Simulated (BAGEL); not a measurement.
# C2H4FNSi (SMILES N#CC[SiH2]F) at HF/STO-3G (density fitting with qzvpp-jkfit)

Aim: the vertical singlet–triplet gap of C2H4FNSi at HF/STO-3G (density fitting with qzvpp-jkfit), from 2 runs. 

The results are computed with BAGEL 1.2.2.

5 further runs of the same task are left out: 4 that didn't finish, 1 set aside as unsound or not needed.

## (1) The molecule

The species is C2H4FNSi (9 atoms), meant as a singlet with charge 0. SMILES: `N#CC[SiH2]F`. The coordinates come from a GFN2-xTB relaxation. This is one conformer, not always the lowest.

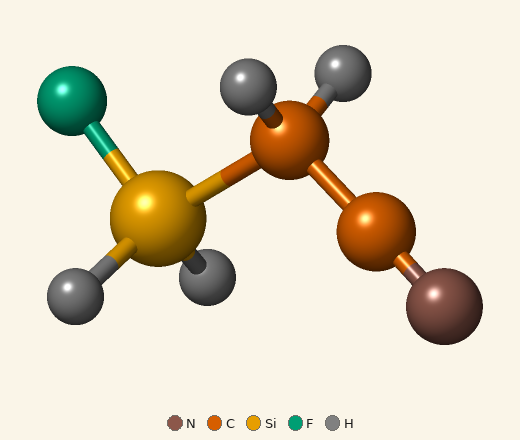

The structure, seen from a chosen angle (nitrogen brown, carbon orange, silicon amber, fluorine teal, hydrogen grey).

## (2) The energy at HF/STO-3G (density fitting with qzvpp-jkfit)

Input file job.json:

```json
{ "bagel": [

{
  "title": "molecule",
  "basis": "sto-3g",
  "df_basis": "qzvpp-jkfit",
  "angstrom": true,
  "geometry": [
    { "atom": "N", "xyz": [       1.503500,      -2.128930,       0.860970 ] },
    { "atom": "C", "xyz": [       1.195660,      -1.119080,       0.420570 ] },
    { "atom": "C", "xyz": [       0.783360,       0.136220,      -0.123400 ] },
    { "atom": "Si", "xyz": [      -1.117240,       0.345610,      -0.072670 ] },
    { "atom": "F", "xyz": [      -1.366070,       1.801200,      -0.716030 ] },
    { "atom": "H", "xyz": [       1.141490,       0.201070,      -1.154080 ] },
    { "atom": "H", "xyz": [       1.263530,       0.935560,       0.446630 ] },
    { "atom": "H", "xyz": [      -1.788620,      -0.596270,      -0.950550 ] },
    { "atom": "H", "xyz": [      -1.615620,       0.424600,       1.288560 ] }
  ]
},

{ "title": "hf" },

{ "title": "print", "file": "orbitals.molden", "orbitals": true }

]}
```

The run is started by

```
$ BAGEL_NUM_THREADS=1 BAGEL job.json > job.out
```

What it wrote:

```text
* using 1 threads per process

  ===============================================================
  ===============================================================

  *** Geometry ***

  { "atom" : "N", "xyz" : [      2.841203,     -4.023095,      1.626998 ] },
  { "atom" : "C", "xyz" : [      2.259470,     -2.114755,      0.794762 ] },
  { "atom" : "C", "xyz" : [      1.480336,      0.257418,     -0.233192 ] },
  { "atom" : "Si", "xyz" : [     -2.111278,      0.653108,     -0.137326 ] },
  { "atom" : "F", "xyz" : [     -2.581498,      3.403775,     -1.353101 ] },
  { "atom" : "H", "xyz" : [      2.157103,      0.379967,     -2.180895 ] },
  { "atom" : "H", "xyz" : [      2.387726,      1.767952,      0.844008 ] },
  { "atom" : "H", "xyz" : [     -3.380002,     -1.126787,     -1.796279 ] },
  { "atom" : "H", "xyz" : [     -3.053079,      0.802378,      2.435025 ] },

  Number of auxiliary basis functions:      504

  Since a DF basis is specified, we compute 2- and 3-index integrals:
    o Being stored without compression. Storage requirement is 0.004 GB

  Number of basis functions:       33
  Number of electrons      :       46

    * METHOD: MOLECULE                             0.16

  *** RHF ***

  === Nuclear Repulsion ===
   201.4093945368

      * DIIS with orbital gradients will be used.

  === RHF iteration (sto-3g) ===
      0       -514.34713767          0.02429779           0.02
      1       -514.43193329          0.02053257           0.02
      2       -514.52732415          0.00178622           0.02
      3       -514.52896375          0.00044943           0.02
      4       -514.52912794          0.00009842           0.02
      5       -514.52913447          0.00002333           0.02
      6       -514.52913482          0.00000719           0.02
      7       -514.52913486          0.00000401           0.02
      8       -514.52913487          0.00000145           0.02
      9       -514.52913488          0.00000058           0.02
     10       -514.52913488          0.00000018           0.02
     11       -514.52913488          0.00000004           0.02
     12       -514.52913488          0.00000001           0.02
     13       -514.52913488          0.00000000           0.02
    * SCF iteration converged.

    * Permanent dipole moment:
           (    0.470707,    -0.640474,     0.260103) a.u.

    * METHOD: HF                                   0.34

    * METHOD: PRINT                                0.00

  ===============================================================
```

It took 0.66 s on 1 thread of Arm Neoverse V2, shared host.

## (3) The triplet, same level

Input file calc.json:

```json
{ "bagel": [

{
  "title": "molecule",
  "basis": "sto-3g",
  "df_basis": "qzvpp-jkfit",
  "angstrom": true,
  "geometry": [
    { "atom": "N", "xyz": [    1.503500,   -2.128930,    0.860970 ] },
    { "atom": "C", "xyz": [    1.195660,   -1.119080,    0.420570 ] },
    { "atom": "C", "xyz": [    0.783360,    0.136220,   -0.123400 ] },
    { "atom": "Si", "xyz": [   -1.117240,    0.345610,   -0.072670 ] },
    { "atom": "F", "xyz": [   -1.366070,    1.801200,   -0.716030 ] },
    { "atom": "H", "xyz": [    1.141490,    0.201070,   -1.154080 ] },
    { "atom": "H", "xyz": [    1.263530,    0.935560,    0.446630 ] },
    { "atom": "H", "xyz": [   -1.788620,   -0.596270,   -0.950550 ] },
    { "atom": "H", "xyz": [   -1.615620,    0.424600,    1.288560 ] }
  ]
},
{ "title": "uhf", "nopen": 2 },
{ "title": "print", "file": "orbitals.molden", "orbitals": true }

]}
```

The run is started by

```
$ BAGEL_NUM_THREADS=1 BAGEL calc.json > calc.out
```

What it wrote:

```text
* using 1 threads per process

  ===============================================================
  ===============================================================

  *** Geometry ***

  { "atom" : "N", "xyz" : [      2.841203,     -4.023095,      1.626998 ] },
  { "atom" : "C", "xyz" : [      2.259470,     -2.114755,      0.794762 ] },
  { "atom" : "C", "xyz" : [      1.480336,      0.257418,     -0.233192 ] },
  { "atom" : "Si", "xyz" : [     -2.111278,      0.653108,     -0.137326 ] },
  { "atom" : "F", "xyz" : [     -2.581498,      3.403775,     -1.353101 ] },
  { "atom" : "H", "xyz" : [      2.157103,      0.379967,     -2.180895 ] },
  { "atom" : "H", "xyz" : [      2.387726,      1.767952,      0.844008 ] },
  { "atom" : "H", "xyz" : [     -3.380002,     -1.126787,     -1.796279 ] },
  { "atom" : "H", "xyz" : [     -3.053079,      0.802378,      2.435025 ] },

  Number of auxiliary basis functions:      504

  Since a DF basis is specified, we compute 2- and 3-index integrals:
    o Being stored without compression. Storage requirement is 0.004 GB

  Number of basis functions:       33
  Number of electrons      :       46

    * METHOD: MOLECULE                             0.16

  *** Open-shell HF ***

  === Nuclear Repulsion ===
   201.4093945368

      * DIIS with orbital gradients will be used.

  === UHF iteration (sto-3g) ===
      0       -513.90293137          0.04815165           0.04
      1       -514.13465974          0.02743520           0.04
      2       -514.22057273          0.01296761           0.04
      3       -514.24130375          0.00418195           0.04
      4       -514.24811312          0.00115316           0.04
      5       -514.24863600          0.00035669           0.04
      6       -514.24869859          0.00014086           0.04
      7       -514.24870921          0.00008654           0.04
      8       -514.24871464          0.00006741           0.04
      9       -514.24871789          0.00006565           0.04
     10       -514.24872142          0.00006569           0.04
     11       -514.24872125          0.00006569           0.04
     12       -514.24872139          0.00006571           0.04
     13       -514.24872173          0.00006570           0.04
     14       -514.24872138          0.00006596           0.04
     15       -514.24872536          0.00006556           0.04
     16       -514.24872761          0.00006581           0.04
     17       -514.24872357          0.00006444           0.04
     18       -514.24872489          0.00006201           0.04
     19       -514.24873788          0.00005851           0.04
     20       -514.24875597          0.00005516           0.04
     21       -514.24878479          0.00004939           0.04
     22       -514.24882868          0.00004134           0.04
     23       -514.24883923          0.00003073           0.04
     24       -514.24886444          0.00005830           0.04
     25       -514.24886772          0.00004392           0.04
     26       -514.24886986          0.00005131           0.04
[... 37 lines of this table left out ...]
     64       -514.24887553          0.00000003           0.04
     65       -514.24887553          0.00000003           0.04
     66       -514.24887553          0.00000003           0.04
     67       -514.24887553          0.00000003           0.04
     68       -514.24887553          0.00000003           0.04
     69       -514.24887553          0.00000002           0.04
     70       -514.24887553          0.00000002           0.04
     71       -514.24887553          0.00000002           0.04
     72       -514.24887553          0.00000002           0.04
     73       -514.24887553          0.00000002           0.04
     74       -514.24887553          0.00000002           0.04
     75       -514.24887553          0.00000001           0.04
     76       -514.24887553          0.00000001           0.04
    * SCF iteration converged.

    * S^2 (UHF) is 2.0102

    * Permanent dipole moment:
           (    0.516978,    -0.584876,     0.230656) a.u.

    * METHOD: UHF                                  3.11

    * METHOD: PRINT                                0.00

  ===============================================================
```

Run time: 3.6 s. Hardware: 1 thread of Arm Neoverse V2, shared host.

## (4) Outcome

At HF/STO-3G (density fitting with qzvpp-jkfit):

```
                                        quantity          value
                           singlet: total energy  -514.52913 Eh
                          singlet: dipole moment         2.13 D
                            singlet: HOMO energy       -9.88 eV
                            singlet: LUMO energy        9.72 eV
                          singlet: HOMO–LUMO gap       19.59 eV
                           triplet: total energy  -514.24888 Eh
                          triplet: dipole moment         2.07 D
                                   triplet: ⟨S²⟩          2.010
vertical energy of the triplet above the singlet       7.626 eV
```

What this shows: At this shape the triplet lies 7.63 eV (736 kJ/mol) above the singlet. In a minimal basis such a difference can be off by several eV, whatever the method.
